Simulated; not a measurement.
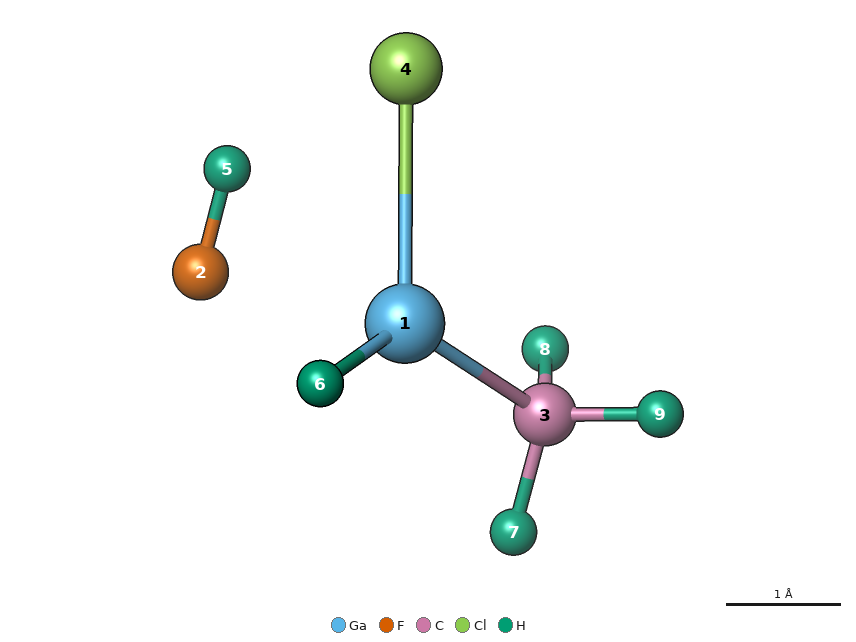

Numbered structure. The computed structure is the end point of a PBE0-D4/def2-TZVP optimisation.

Give the bond lengths.

```csv
bond,length (Å)
Ga1–C3,1.948
Ga1–Cl4,2.239
Ga1–H6,1.555
F2–H5,0.951
C3–H7,1.091
C3–H8,1.090
C3–H9,1.093
```

The PBE0-D4/def2-TZVP run behind this (9 atoms in its input) took 95 s of wall time on 4 threads of Arm Neoverse V2. The host was shared with other jobs. The program was a development build.
